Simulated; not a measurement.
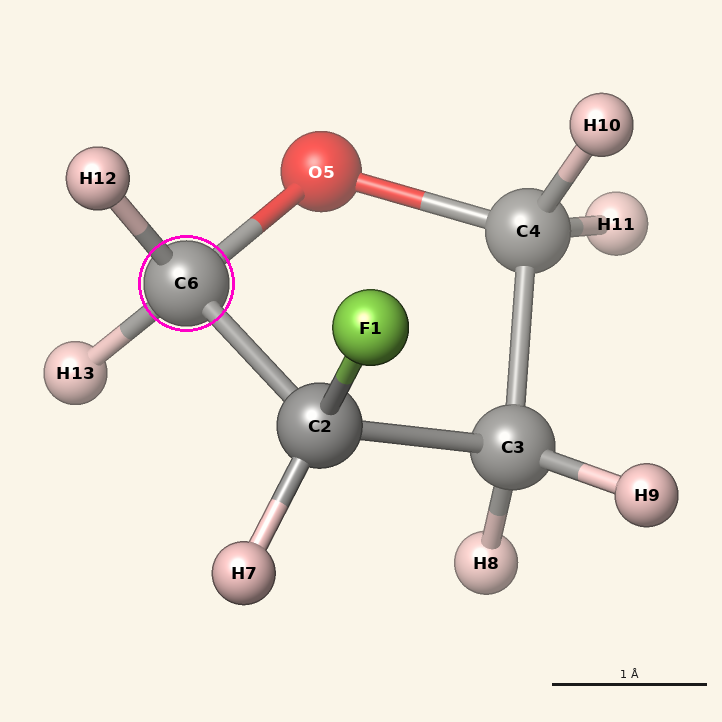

Orthographic view. Depth is shown by fading: the farther an atom, the more it takes the colour of the background. The geometry was computed by an optimisation with PBE-D4/def2-SVP. No frequency run is at hand to confirm it as a minimum.

Which atoms are bonded to the circled atom?

The circled atom is C6; it is bonded to C2, O5, H12, H13.

What is the shortest path along bonds from the circled atom to H10?

C6–O5–C4–H10, 3 bonds; through space the two are 2.90 Å apart.

Which atom is farthest from the viewer?

H11, 1.6 Å behind the mean position.

Of C3 and H8, which is nearer the viewer?

C3; the bond to H8 points away from the viewer, so it looks shorter than its 1.11 Å.

Timing: a run of the calculation behind this (13 atoms in its input) took 9 s on 4 threads of AMD EPYC 7R43. The host was shared, and the program was a development build.
